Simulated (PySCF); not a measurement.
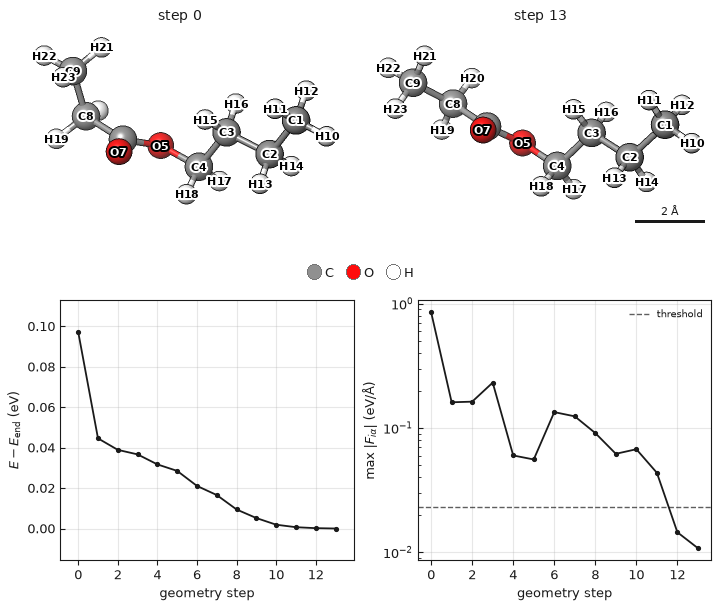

First and last geometry of a relaxation of C7H14O2, with the history of the run. Style: ball-and-stick. Shown at a tilt.

The start comes from GFN2-xTB.

Computed with PBE0-D3(BJ)/def2-SVP geometry optimisation, gas phase (PySCF 2.14.0, density-fitted response routines). 

### What do the curves and the structures tell?

It converged. Over 13 geometry steps the energy falls by 0.097 eV. Largest force component: 0.85 eV/Å at the start, 0.011 eV/Å at the end. The largest move after the best rigid fit is that of an H atom, 1.31 Å. By element the largest moves are H 1.31 Å, C 0.67 Å, O 0.65 Å. Some distances before and after: C–H 1.092 → 1.104 Å, C–C 1.526 → 1.515 Å, C–C 1.513 → 1.506 Å. Bond angles that change, for instance: H–C–H 109.4° → 105.0°, C–C–C 109.9° → 113.0°, C–C–H 109.5° → 111.8°. Among other motions, groups turn about C–C by about 60°. The run took roughly 11 core-minutes on a shared host.

```json
{"step": "0", "E − E(0), eV": "0.0000", "largest force component, eV/Å": "0.8538"}
{"step": "1", "E − E(0), eV": "-0.0526", "largest force component, eV/Å": "0.1611"}
{"step": "2", "E − E(0), eV": "-0.0583", "largest force component, eV/Å": "0.1630"}
{"step": "3", "E − E(0), eV": "-0.0606", "largest force component, eV/Å": "0.2319"}
{"step": "4", "E − E(0), eV": "-0.0655", "largest force component, eV/Å": "0.0602"}
{"step": "5", "E − E(0), eV": "-0.0687", "largest force component, eV/Å": "0.0558"}
{"step": "6", "E − E(0), eV": "-0.0762", "largest force component, eV/Å": "0.1343"}
{"step": "7", "E − E(0), eV": "-0.0807", "largest force component, eV/Å": "0.1241"}
{"step": "8", "E − E(0), eV": "-0.0878", "largest force component, eV/Å": "0.0911"}
{"step": "9", "E − E(0), eV": "-0.0920", "largest force component, eV/Å": "0.0620"}
{"step": "10", "E − E(0), eV": "-0.0953", "largest force component, eV/Å": "0.0675"}
{"step": "11", "E − E(0), eV": "-0.0966", "largest force component, eV/Å": "0.0437"}
{"step": "12", "E − E(0), eV": "-0.0970", "largest force component, eV/Å": "0.0145"}
{"step": "13", "E − E(0), eV": "-0.0972", "largest force component, eV/Å": "0.0108"}
```
